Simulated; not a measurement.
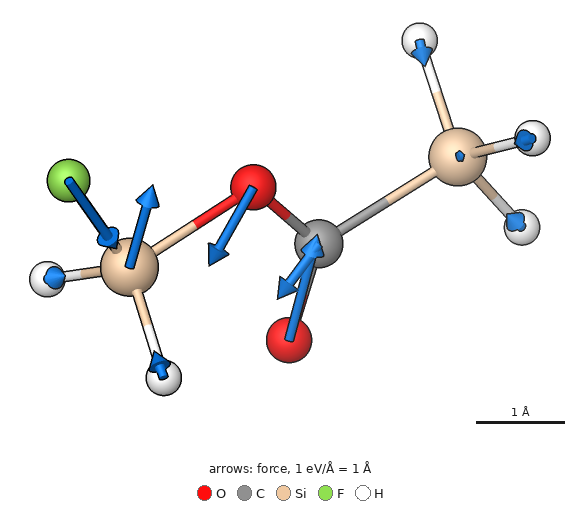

Starting geometry of CH₅FO₂Si₂ with the computed forces as blue arrows. A ball-and-stick model, seen at a tilt.

The start comes from PBE-D4/def2-SVP.

Computed with an electronic-structure code, RKS PBE0-D4/def2-TZVP. Settings: force threshold 0.005 eV/Å; at most 150 steps.

Question: Is this structure relaxed? If not, where do the atoms go?

Answer: It isn't relaxed: the largest force vector, on an O atom, is 1.36 eV/Å. The final displacements follow the starting forces only in part (cosine between the two patterns 0.55). The atom that moves furthest after the best rigid fit is the F atom (0.062 Å). Largest moves by element: F 0.062 Å, H 0.044 Å, O 0.041 Å, Si 0.030 Å, C 0.013 Å. Near-neighbour distances that change, for instance: O–Si 1.741 → 1.688 Å, F–Si 1.630 → 1.590 Å, H–Si 1.498 → 1.479 Å, C–O 1.224 → 1.207 Å. Among the angles between lasting bonds that change: C–O–Si 112.3° → 114.8°. Over 9 accepted moves (10 points after the start) the energy falls by 0.092 eV. Largest force component: 1.1 eV/Å at the start, 0.0033 eV/Å at the end. The line search rejected the trial step at point 7 of the run, counted from 0. The run took 40 s on 4 threads of AMD EPYC 7B13, on a shared host.
